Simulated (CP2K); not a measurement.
# Inner-shell spectrum of trifluoroethanol, part 2 of 2

Wanted: line positions and strengths at the F K edge of trifluoroethanol.

CP2K 2026.2; core excitations of trifluoroethanol by linear-response TDDFT with core-valence separation.

So far. Step 4 (GW2X correction, F K edge): Against PBEh(45%) in aug-cc-pVDZ, the leading line moves by +6.48 eV, to 690.58 eV. Step 5 (Another basis, F K edge): Against PBEh(45%) in aug-cc-pVDZ, the leading line moves by -0.60 eV, to 683.50 eV; the strength of F4's goes from 0.0304 to 0.0355. The next line of F4 over the strength cut lies 1.45 eV higher, against 1.08.

**6. Scalar relativity, F K edge**

Level of this step: core excitations by linear-response TDDFT with core-valence separation, all-electron GAPW, PBEh(45%) (CP2K).

Changed: relativity from none to ZORA.

The input, run.inp:

```
&GLOBAL
  PROJECT mol
  RUN_TYPE ENERGY
  PRINT_LEVEL LOW
  PREFERRED_DIAG_LIBRARY SCALAPACK
&END GLOBAL
&FORCE_EVAL
  &DFT
    BASIS_SET_FILE_NAME EMSL_BASIS_SETS
    POTENTIAL_FILE_NAME POTENTIAL
    AUTO_BASIS RI_XAS MEDIUM
    CHARGE 0
    &MGRID
      CUTOFF 300
      REL_CUTOFF 50
      NGRIDS 5
    &END MGRID
    &QS
      METHOD GAPW
    &END QS
    &POISSON
      PERIODIC NONE
      PSOLVER WAVELET
    &END POISSON
    &SCF
      SCF_GUESS ATOMIC
      EPS_SCF 1.0E-07
      MAX_SCF 60
    &END SCF
    &RELATIVISTIC
      METHOD ZORA
      ZORA_TYPE MP
      TRANSFORMATION ATOM
    &END RELATIVISTIC
    &XC
      &XC_FUNCTIONAL
        &HYB_GGA_XC_PBEH
          _BETA 0.45
        &END HYB_GGA_XC_PBEH
      &END XC_FUNCTIONAL
      &HF
        FRACTION 0.45
        &MEMORY
          MAX_MEMORY 3600
        &END MEMORY
      &END HF
    &END XC
    &XAS_TDP
      &DONOR_STATES
        DEFINE_EXCITED BY_INDEX
        ATOM_LIST 4
        STATE_TYPES 1s
        N_SEARCH 6
        LOCALIZE
      &END DONOR_STATES
      TAMM_DANCOFF T
      N_EXCITED 30
      GRID F 150 200
      &KERNEL
        RI_REGION 3
        &XC_FUNCTIONAL
          &HYB_GGA_XC_PBEH
            _BETA 0.45
          &END HYB_GGA_XC_PBEH
        &END XC_FUNCTIONAL
        &EXACT_EXCHANGE
          FRACTION 0.45
        &END EXACT_EXCHANGE
      &END KERNEL
    &END XAS_TDP
    &LOCALIZE
    &END LOCALIZE
  &END DFT
  &SUBSYS
    &CELL
      ABC 12 12 12
      PERIODIC NONE
    &END CELL
    &TOPOLOGY
      &CENTER_COORDINATES
      &END CENTER_COORDINATES
    &END TOPOLOGY
    &COORD
      O    -1.614983   -0.261800    0.181591
      C    -0.408841    0.467738    0.361435
      C     0.819714   -0.295453   -0.132196
      F     0.675814   -0.626864   -1.462725
      F     1.951342    0.469613   -0.004700
      F     1.039385   -1.453476    0.547779
      H    -1.754122   -0.383547   -0.774648
      H    -0.291643    0.641264    1.438069
      H    -0.416665    1.442526   -0.154605
    &END COORD
    &KIND O
      BASIS_SET aug-cc-pVDZ
      POTENTIAL ALL
    &END KIND
    &KIND C
      BASIS_SET aug-cc-pVDZ
      POTENTIAL ALL
    &END KIND
    &KIND F
      BASIS_SET aug-cc-pVDZ
      POTENTIAL ALL
    &END KIND
    &KIND H
      BASIS_SET aug-cc-pVDZ
      POTENTIAL ALL
    &END KIND
  &END SUBSYS
&END FORCE_EVAL
```

Run with:

```
> OMP_NUM_THREADS=2 cp2k.psmp -i run.inp -o run.out
```

Numbers of over 12 decimals in the logs are rounded to 6 here.

The program printed:

```text
 [... SCF ...]
 Total energy:                                              -452.855457
 [...]
  # Start of calculations for donor state of type 1s for atom   4 of kind F
    The following localized MO(s) have been associated with the donor state(s)
    based on the overlap with the components of a minimal STO basis:
                                             Spin   MO index     overlap(sum)
                                                1          2          0.99662
    The next best overlap for spin 1 is 0.00000 for MO with index    1
    Mulliken population analysis retricted to the associated MO(s) yields:
                                                  Spin  MO index     charge
                                                     1         2      0.997
    Calculations done:
    First singlet XAS excitation energy (eV):                685.631870
  !===========================================================================!
  !     End of TDDFPT driven X-rays absorption spectroscopy calculations      !
  !===========================================================================!
 ENERGY| Total FORCE_EVAL ( QS ) energy [hartree]           -452.855457
```

Wall time 40 s (2 threads of Arm Neoverse V2, shared host); peak memory 1.5 GiB; 68 s of CPU time.

Against PBEh(45%) in aug-cc-pVDZ, the leading line moves by +1.53 eV, to 685.63 eV.

**7. Another input, F K edge**

In this try the input is made faulty on purpose, to show what that does.

The input, run.inp:

```
&GLOBAL
  PROJECT mol
  RUN_TYPE ENERGY
  PRINT_LEVEL LOW
  PREFERRED_DIAG_LIBRARY SCALAPACK
&END GLOBAL
&FORCE_EVAL
  &DFT
    BASIS_SET_FILE_NAME EMSL_BASIS_SETS
    POTENTIAL_FILE_NAME POTENTIAL
    AUTO_BASIS RI_XAS MEDIUM
    CHARGE 0
    &MGRID
      CUTOFF 300
      REL_CUTOFF 50
      NGRIDS 5
    &END MGRID
    &QS
      METHOD GAPW
    &END QS
    &POISSON
      PERIODIC NONE
      PSOLVER WAVELET
    &END POISSON
    &SCF
      SCF_GUESS ATOMIC
      EPS_SCF 1.0E-07
      MAX_SCF 60
    &END SCF
    &XC
      &XC_FUNCTIONAL
        &HYB_GGA_XC_PBEH
          _BETA 0.45
        &END HYB_GGA_XC_PBEH
      &END XC_FUNCTIONAL
      &HF
        FRACTION 0.45
        &MEMORY
          MAX_MEMORY 3600
        &END MEMORY
      &END HF
    &END XC
    &XAS_TDP
      &DONOR_STATES
        DEFINE_EXCITED BY_INDEX
        ATOM_LIST 4
        STATE_TYPES 1s
        N_SEARCH 6
        LOCALIZE
      &END DONOR_STATES
      TAMM_DANCOFF T
      N_EXCITED 30
      GRID F 150 200
      &KERNEL
        RI_REGION 3
        &XC_FUNCTIONAL
          &HYB_GGA_XC_PBEH
            _BETA 0.45
          &END HYB_GGA_XC_PBEH
        &END XC_FUNCTIONAL
        &EXACT_EXCHANGE
          FRACTION 0.45
        &END EXACT_EXCHANGE
      &END KERNEL
    &END XAS_TDP
    &LOCALIZE
    &END LOCALIZE
  &END DFT
  &SUBSYS
    &CELL
      ABC 6 6 6
      PERIODIC NONE
    &END CELL
    &TOPOLOGY
      &CENTER_COORDINATES
      &END CENTER_COORDINATES
    &END TOPOLOGY
    &COORD
      O    -1.614983   -0.261800    0.181591
      C    -0.408841    0.467738    0.361435
      C     0.819714   -0.295453   -0.132196
      F     0.675814   -0.626864   -1.462725
      F     1.951342    0.469613   -0.004700
      F     1.039385   -1.453476    0.547779
      H    -1.754122   -0.383547   -0.774648
      H    -0.291643    0.641264    1.438069
      H    -0.416665    1.442526   -0.154605
    &END COORD
    &KIND O
      BASIS_SET aug-cc-pVDZ
      POTENTIAL ALL
    &END KIND
    &KIND C
      BASIS_SET aug-cc-pVDZ
      POTENTIAL ALL
    &END KIND
    &KIND F
      BASIS_SET aug-cc-pVDZ
      POTENTIAL ALL
    &END KIND
    &KIND H
      BASIS_SET aug-cc-pVDZ
      POTENTIAL ALL
    &END KIND
  &END SUBSYS
&END FORCE_EVAL
```

The program printed:

```text
 [... SCF ...]
 *** WARNING in pw/ps_wavelet_methods.F:234 :: Density non-zero on the ***
 *** edges of the unit cell: wrong results in WAVELET solver           ***
 *** WARNING in pw/ps_wavelet_methods.F:234 :: Density non-zero on the ***
 *** edges of the unit cell: wrong results in WAVELET solver           ***
 *** WARNING in pw/ps_wavelet_methods.F:234 :: Density non-zero on the ***
 *** edges of the unit cell: wrong results in WAVELET solver           ***
 *** WARNING in pw/ps_wavelet_methods.F:234 :: Density non-zero on the ***
[...]
Mulliken population analysis retricted to the associated MO(s) yields:
                                                  Spin  MO index     charge
                                                     1         2      0.998
    Calculations done:
    First singlet XAS excitation energy (eV):                680.435439
  !===========================================================================!
  !     End of TDDFPT driven X-rays absorption spectroscopy calculations      !
  !===========================================================================!
 ENERGY| Total FORCE_EVAL ( QS ) energy [hartree]           -452.407499
[key lines of the parts left out:]
Total energy:                                              -452.407499
```

Wall time 25 s (2 threads); peak memory 1 GiB.

The input has a fault: the box is far too small for the diffuse states. Against PBEh(45%) in aug-cc-pVDZ, the leading line moves by +0.03 eV, to 684.13 eV; the strength of F4's goes from 0.0304 to 0.0270. The next line of F4 over the strength cut lies 0.56 eV higher, against 1.08.

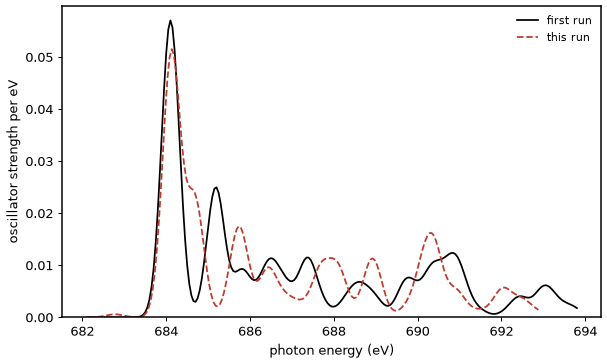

This run beside the first.

**8. The F K edge level by level**

```csv
level,exact exchange (%),F4 (eV)
PBEh(45%),45,684.10
PBEh(45%) + GW2X,45,690.58
```

Leading lines.

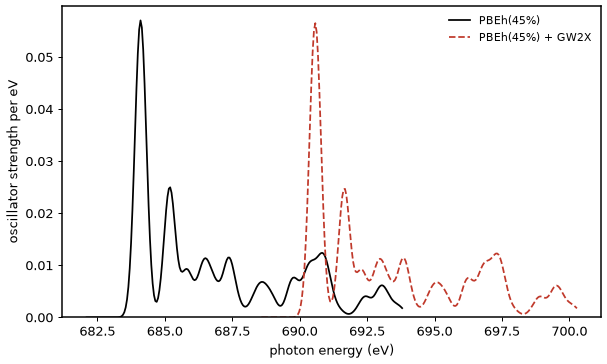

The spectrum at each level.

**9. Summary of results**

```
F 1s ionisation energy, PBEh(45%) + GW2X  : F4 693.53 eV
F K edge, leading lines, PBEh(45%) + GW2X : F4 690.58 eV
```

ZORA raises the F K line by 1.53 eV in this basis. Lines are vertical, at one geometry, with no vibrational structure. GW2X ionisation energies and lines can be off by 1 to 2 eV either way, and a good line position may hide errors that cancel. Atoms with the same bonds but other surroundings in this conformer are left out. These values hold no scalar relativity, about 0.7 eV for F 1s. Rydberg lines, and the discretised continuum above threshold, depend on the basis and the box.

[Banner, clock and machine lines of the logs are left out without a mark of their own.]

[Logs are printed without paths, hosts, clocks, repeated set-up lines and the standing remarks that a program may print on its own settings, such as how far it seeks lower states.]

[Hosts, paths, dates, database ids (printed as entryN), source tags and the programs' standing remarks are cut or masked in the printed files.]
